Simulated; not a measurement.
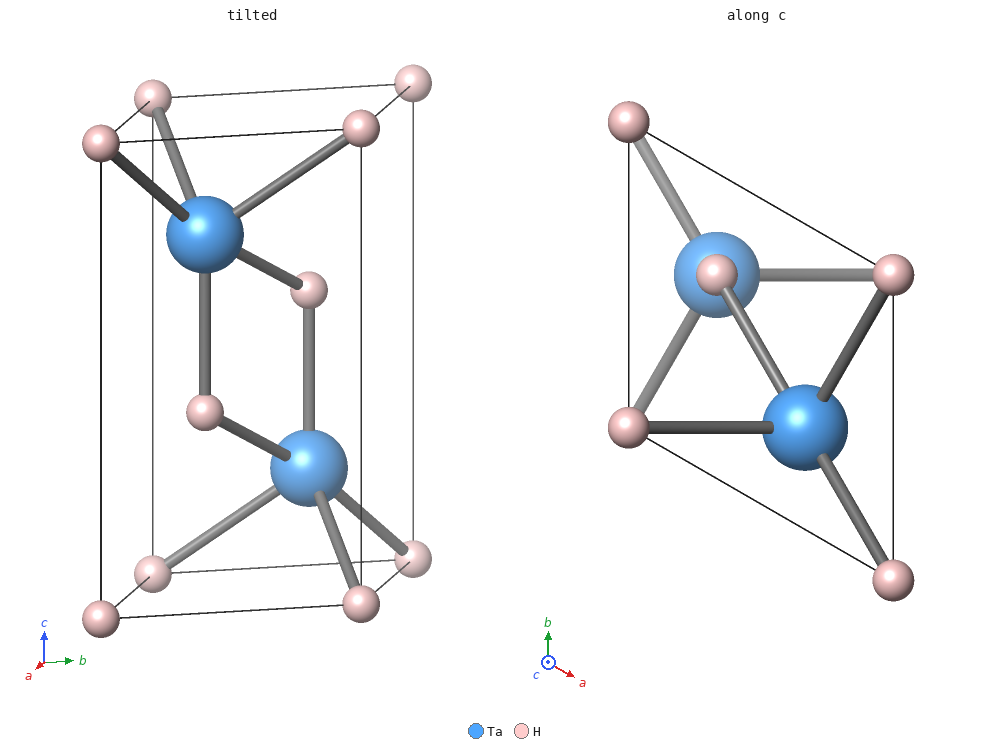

Shown here is a ball-and-stick view of the crystal, taken slightly off an axis and along the c axis. The conventional unit cell is outlined; an atom on or near a face, edge or corner is repeated at each equivalent position.

Ta2H3, space group P-3m1 (No. 164), a = 3.063 Å, b = 3.063 Å, c = 5.367 Å, α = 90.00°, β = 90.00°, γ = 120.00°. The structure comes from a structure type filled with these elements by a generator (whether the compound takes this form wasn't checked). Earlier steps of the study, as a rule a relaxation of our own, may have changed the cell and positions, so they can lie some per cent off the listed ones. It went into a calculation with the program.

This one geometry was computed with an electronic-structure code (DFT, plane waves, PAW) at three levels of theory: PBE, PBE with spin-orbit coupling and r2SCAN.

Which level gives the highest pressure at this volume, and what does that say about its equilibrium volume?

Answer. Highest: PBE (0.0 GPa) and PBE with spin-orbit coupling (-0.2 GPa), which points to the largest equilibrium volume. Lowest, with the smallest volume: r2SCAN (-3.3 GPa). Levels within 0.5 GPa of each other can't be told apart.

How does the band gap change with the level of theory?

Answer. All levels give a metal.

Collect the results in a table.

Answer.
| level | cutoff (eV) | k-mesh of the run's cell | gap (eV) | pressure (GPa) |
| --- | --- | --- | --- | --- |
| PBE | 420 | 12×12×8 | metal | 0.0 |
| PBE with spin-orbit coupling | 420 | 12×12×8 | metal | -0.2 |
| r2SCAN | 500 | 12×12×8 | metal | -3.3 |

Gaps are taken on the k-mesh, the band path or extra points of each run.

Wall-clock times with 5 atoms in the input: PBE single point with spin-orbit coupling, 46 s; PBE single point, 74 s; r2SCAN single point, 81 s. They ran on one thread of Intel Xeon at 2.8 GHz (Skylake/Cascade Lake). Launch command: `dft run input.yaml --threads 1 --pin off --max-ram 2560MiB --backend cpu --events-out ev --progress --plain --runs-dir out`. This isn't a like-for-like benchmark. The hosts were shared, so the times are rough. The program was a development build.
